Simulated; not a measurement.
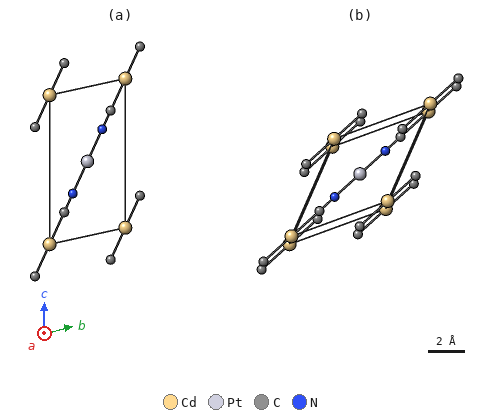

The structure of solid CdPtC2N2 (a generated structure, set up in P-1) (coarse preliminary run) before (left) and after (right) a relaxation, at one scale.

Style: ball-and-stick. Shown: the cell of the calculation, along the a axis.

Level of theory: DFT PBE, scalar-relativistic, plane waves, PAW. (plane-wave cutoff 420 eV; k-point mesh 4 × 4 × 2; occupations gaussian; smearing width 0.1 eV; no spin polarisation; cell and atoms relaxed; force threshold 0.04 eV/Å; at most 70 steps)

What changed between the two?

The largest moves relative to the cell, 0.11 Å, are those of C atoms. By element the largest moves are C 0.11 Å, N 0.09 Å. Pt and Cd stay in place. The volume changes by −25.5 %, with a 4.068 → 4.474 Å (+10.0 %), b 4.613 → 6.051 Å (+31.2 %), c 8.376 → 6.185 Å (−26.2 %), α 76.8° → 44.2°, β 85.3° → 68.7°, γ 70.1° → 68.3°. Near-neighbour distances that change, for instance: C–Cd 2.001 → 2.117 Å, N–Pt 2.008 → 1.924 Å, C–N 1.170 → 1.165 Å. The space group, which depends on the tolerance, stays P-1 (No. 2). Over 19 accepted moves (22 points after the start) the energy falls by 291 meV per atom. Largest force component: 1.7 eV/Å at the start, 0.016 eV/Å at the end. Pressure: −2.44 GPa at the start and 0.04 GPa at the end. At 3 points the geometry stayed and the basis and grid were re-selected for the new cell (energy shift of 26.1 meV per atom at most each time). The run took 93 s on 1 thread of Intel(R) Xeon(R) Platinum 8488C (Sapphire Rapids) (shared host), peak memory 0.52 GiB.
